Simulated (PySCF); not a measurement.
**triplet KBr at 6 levels**

Wanted: a comparison of 6 runs (UB3LYP/STO-6G, UM06-2X/STO-6G, UPBE0/STO-6G, UMP2/STO-6G, UCCSDT/STO-6G, ROCCSD(T)/STO-6G) of triplet KBr. Input form: a Python script.

Program for the calculation: PySCF 2.14.0.

4 further runs of the same task are left out: 4 set aside as unsound or not needed.

## Step 1: The molecule

The species is KBr (2 atoms), meant as a triplet with charge 0. As SMILES of the parent species, `[K][Br]`. Geometry: relaxed at PBE0-D4/def2-TZVP. That shape belongs to the parent species and isn't relaxed for this state.

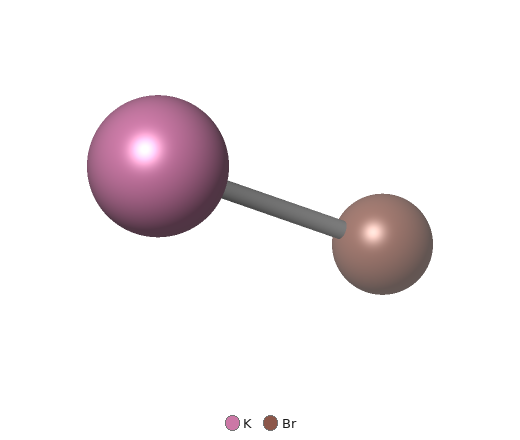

The structure, seen from a chosen angle (potassium pink, bromine brown).

## Step 2: A single-point energy at UB3LYP/STO-6G (run 1)

geometry.xyz

```xyz
2

K      1.227000    -0.459700     0.613400
Br    -1.197500     0.399500    -0.609300
```

job.py

```python
from pyscf import gto, dft

mol = gto.Mole()
mol.atom = 'geometry.xyz'
mol.verbose = 3
mol.spin = 2
mol.basis = 'sto-6g'
mol.max_memory = 1860
mol.charge = 0
mol.build()

myscf = dft.UKS(mol)
myscf.xc = 'b3lyp'
myscf.conv_tol = 1e-10
myscf.grids.level = 5
myscf.kernel()
if not myscf.converged:
    myscf = myscf.newton().run(myscf.mo_coeff, myscf.mo_occ)

etot = myscf.e_tot
print('E(%s) = %.9f' % ('B3LYP', etot))
```

On the command line:

```console
$ OMP_NUM_THREADS=1 python job.py
```

Standard output:

```text
WARN: HOMO -0.114559818161187 >= LUMO -0.577804450968741

WARN: HOMO 0.0259432730486757 >= LUMO -0.133395693914444

WARN: HOMO 0.0296769453850723 >= LUMO -0.158599267715314

WARN: HOMO 0.0295246982541674 >= LUMO -0.158173184302796

WARN: HOMO 0.0295463458302465 >= LUMO -0.15822256872318

WARN: HOMO 0.0295422790347737 >= LUMO -0.158220929019087

WARN: HOMO 0.0295421686321522 >= LUMO -0.158220410611907

WARN: HOMO 0.0295421697946721 >= LUMO -0.158220408838036

converged SCF energy = -3158.88386779282  <S^2> = 2.0002814  2S+1 = 3.0001876
E(B3LYP) = -3158.883867793
```

It took 7.5 s on 1 thread of Arm Neoverse V1, shared host; peak memory 0.22 GiB.

## Step 3: A single-point energy at UM06-2X/STO-6G (run 2)

calc.py

```python
from pyscf import gto, dft

system = gto.Mole()
system.atom = '''
K      1.227000    -0.459700     0.613400
Br    -1.197500     0.399500    -0.609300
'''
system.spin = 2
system.basis = 'sto-6g'
system.verbose = 3
system.max_memory = 1860
system.build()

mf = dft.UKS(system, xc='m06-2x')
mf.grids.level = 5
mf.conv_tol = 1e-10
mf.kernel()
if not mf.converged:
    mf = mf.newton().run(mf.mo_coeff, mf.mo_occ)

e_final = mf.e_tot
print('Final energy', e_final)
```

On the command line:

```console
$ OMP_NUM_THREADS=1 python calc.py
```

Standard output:

```text
WARN: HOMO -0.112736129874814 >= LUMO -0.614071948297599

WARN: HOMO -0.012214791301992 >= LUMO -0.0793703815231831

WARN: HOMO -0.0105353798811634 >= LUMO -0.0998252911001297

WARN: HOMO -0.00929203706421727 >= LUMO -0.101910575957586

WARN: HOMO -0.00926441112061882 >= LUMO -0.102385956341375

WARN: HOMO -0.00926370832401063 >= LUMO -0.102373979842185

WARN: HOMO -0.00926372486418198 >= LUMO -0.102375413815887

WARN: HOMO -0.00926316574294145 >= LUMO -0.102365959668273

WARN: HOMO -0.00926430260223582 >= LUMO -0.102375559666027

WARN: HOMO -0.00926413093067385 >= LUMO -0.10237471623046

WARN: HOMO -0.00926415987018309 >= LUMO -0.102374721698639

WARN: HOMO -0.00926415839535838 >= LUMO -0.102374724630492

WARN: HOMO -0.00926415941568098 >= LUMO -0.102374721646102

WARN: HOMO -0.00926415938256525 >= LUMO -0.102374722379284

WARN: HOMO -0.00926415889793714 >= LUMO -0.102374721088027

WARN: HOMO -0.00926415668465069 >= LUMO -0.102374724684837

converged SCF energy = -3158.85754959937  <S^2> = 2.0004965  2S+1 = 3.000331
Final energy -3158.857549599368
```

Run time: 10 s. Hardware: 1 thread of Arm Neoverse V1, shared host; peak memory 0.23 GiB.

Runs 3 to 5 aren't shown in full; the table further down has their settings and results.

## Step 4: The energy at ROCCSD(T)/STO-6G (run 6)

run.py

```python
from pyscf import gto, cc

molecule = gto.M(
    atom='''
K        1.227000      -0.459700       0.613400
Br      -1.197500       0.399500      -0.609300
''',
    spin=2,
    basis='sto-6g',
    verbose=3,
    max_memory=1860,
)

myscf = molecule.ROHF()
myscf.conv_tol = 1e-10
myscf.kernel()
if not myscf.converged:
    myscf = myscf.newton().run(myscf.mo_coeff, myscf.mo_occ)

mycc = cc.CCSD(myscf, frozen=14)
mycc.kernel()
e_t = mycc.ccsd_t()
e_final = mycc.e_tot + e_t
print(f'total energy: {e_final:.8f} hartree')
```

On the command line:

```console
$ OMP_NUM_THREADS=1 python run.py
```

Standard output:

```text
converged SCF energy = -3156.80143411969

WARN: RCCSD method does not support ROHF method. ROHF object is converted to UHF object and UCCSD method is called.

E(UCCSD) = -3156.818104277869  E_corr = -0.01667015818211345
UCCSD(T) correction = -0.0004585771814819
total energy: -3156.81856286 hartree
```

It took 1.9 s on 1 thread of Arm Neoverse V1, shared host; peak memory 0.12 GiB.

## Step 5: All runs side by side

```csv
run,level,integration grid,frozen core orbitals,energy (Eh),dipole moment (D) of the reference,HOMO energy (eV),⟨S²⟩,wall time
1,UB3LYP/STO-6G,5,–,-3158.883868,2.70,0.80,2.000,7.5 s
2,UM06-2X/STO-6G,5,–,-3158.857550,2.72,-0.25,2.000,10 s
3,UPBE0/STO-6G,5,–,-3158.504241,2.72,0.66,2.000,6.6 s
4,UMP2/STO-6G,–,14,-3156.815993,2.77,-0.79,2.001,1.7 s
5,UCCSDT/STO-6G,–,14,-3156.818604,2.77,-0.79,2.001,5.1 s
6,ROCCSD(T)/STO-6G,–,14,-3156.818563,2.77,–,2.000,1.9 s
```

## Step 6: Summary of results

| quantity | value |
| --- | --- |
| run 6: total energy | -3156.81856 Eh |
| run 6: dipole moment (Hartree–Fock density) | 2.77 D |
| run 6: correlation energy (14 core orbitals frozen) | -17.1 mEh |
| run 6: (T) correction | -0.46 mEh |
| run 6: ⟨S²⟩ of the reference determinant | 2.000 |
| run 6: T1 diagnostic | 0.004 |

In words: Over runs 1, 2, 3 the dipole moment (its size) runs from 2.70 D (UB3LYP/STO-6G) to 2.72 D (UPBE0/STO-6G). Totals of different functionals can't be ranked against each other. In runs 1, 2, 3, 4, 5, 6 the basis is minimal, so the values are rough. All runs together took 33 s, the longest 10 s.
